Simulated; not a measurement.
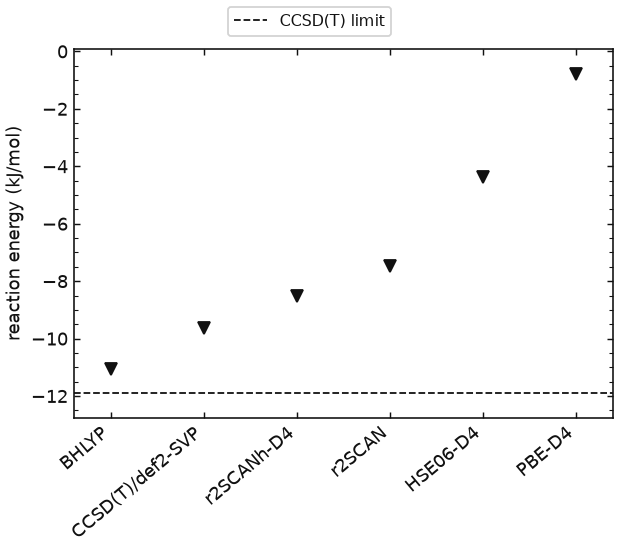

Electronic reaction energy of BSi₂H₇O ([SiH3]BO[SiH3]) + C₂H₅F (CCF) → C₂H₇FSi (FCC[SiH3]) + BSiH₅O (BO[SiH3]) (SMILES in brackets) at several levels (functionals in def2-TZVPP unless a basis is named), isolated molecules at PBE0-D4 triple-zeta geometries, minima by their frequencies, no zero-point or thermal terms. The line is frozen-core CCSD(T) at the basis limit (MP2 extrapolated from triple and quadruple zeta, plus CCSD(T) less MP2 in a smaller set). No dispersion term is added to BHLYP and r2SCAN. The distance of CCSD(T)/def2-SVP to the limit includes basis error.

Q: What do zero-point energy and temperature add?

A: Zero-point change −2.5 kJ/mol; at 298.15 K and 1 bar the CCSD(T) limit plus thermal terms gives an enthalpy of reaction of −15.6 and a free energy of −12.1 kJ/mol (harmonic PBE0-D4 modes, ideal gas).

Q: Which level comes closest to the line (CCSD(T) limit), and which misses most?

A: Closest BHLYP (−11.1 kJ/mol), against −11.9 kJ/mol; farthest PBE-D4 (−0.8 kJ/mol).

Note: one conformer of each flexible molecule.
